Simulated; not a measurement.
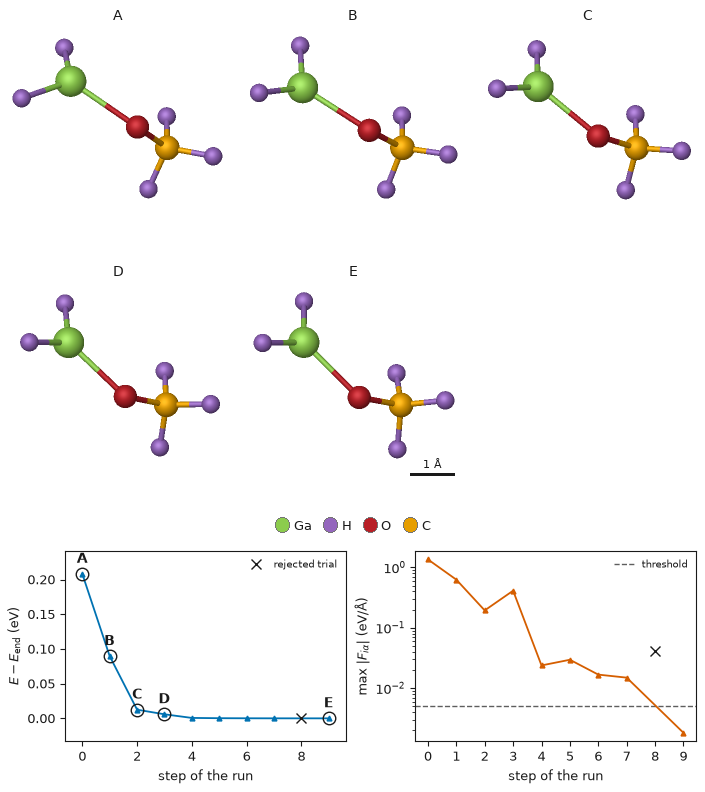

Frames of a relaxation of CH$_{5}$GaO, marked on the history of the run. Style: ball-and-stick. Shown from a free direction.

It is one of the separated products of a reaction.

Level of theory: RKS PBE0-D4/def2-TZVP. Settings: force threshold 0.005 eV/Å; at most 200 steps.

### Describe the path.

The largest move after the best rigid fit is that of the O atom, 0.47 Å. Largest moves by element: O 0.47 Å, H 0.34 Å, Ga 0.14 Å, C 0.05 Å. Some distances before and after: Ga–O 1.848 → 1.782 Å, Ga–H 1.566 → 1.555 Å. Among other motions, groups turn about C–O by about 35°, Ga–O by about 30°. After 8 accepted moves (9 points after the start) the energy has fallen by 0.208 eV. Largest force component: 1.4 eV/Å at the start, 0.0018 eV/Å at the end. The line search rejected the trial step at point 8 of the run, counted from 0. Cost: 10 s on 8 threads of Intel Xeon Platinum 8488C, with other jobs on the host. From step 0 to 1: the Ga atom moves most (0.19 Å), energy −0.119 eV. From step 1 to 2: the O atom moves most (0.20 Å), energy −0.077 eV. From step 2 to 3: the O atom moves most (0.13 Å), energy −0.007 eV. From step 3 to 9: an H atom moves most (0.11 Å), energy −0.006 eV.

```json
{"step": "0", "E − E(0), eV": "0.0000", "largest force component, eV/Å": "1.3574", "note": ""}
{"step": "1", "E − E(0), eV": "-0.1185", "largest force component, eV/Å": "0.6273", "note": ""}
{"step": "2", "E − E(0), eV": "-0.1956", "largest force component, eV/Å": "0.1941", "note": ""}
{"step": "3", "E − E(0), eV": "-0.2023", "largest force component, eV/Å": "0.4117", "note": ""}
{"step": "4", "E − E(0), eV": "-0.2075", "largest force component, eV/Å": "0.0238", "note": ""}
{"step": "5", "E − E(0), eV": "-0.2079", "largest force component, eV/Å": "0.0296", "note": ""}
{"step": "6", "E − E(0), eV": "-0.2080", "largest force component, eV/Å": "0.0168", "note": ""}
{"step": "7", "E − E(0), eV": "-0.2081", "largest force component, eV/Å": "0.0149", "note": ""}
{"step": "8", "E − E(0), eV": "-0.2077", "largest force component, eV/Å": "0.0409", "note": "rejected"}
{"step": "9", "E − E(0), eV": "-0.2081", "largest force component, eV/Å": "0.0018", "note": ""}
```
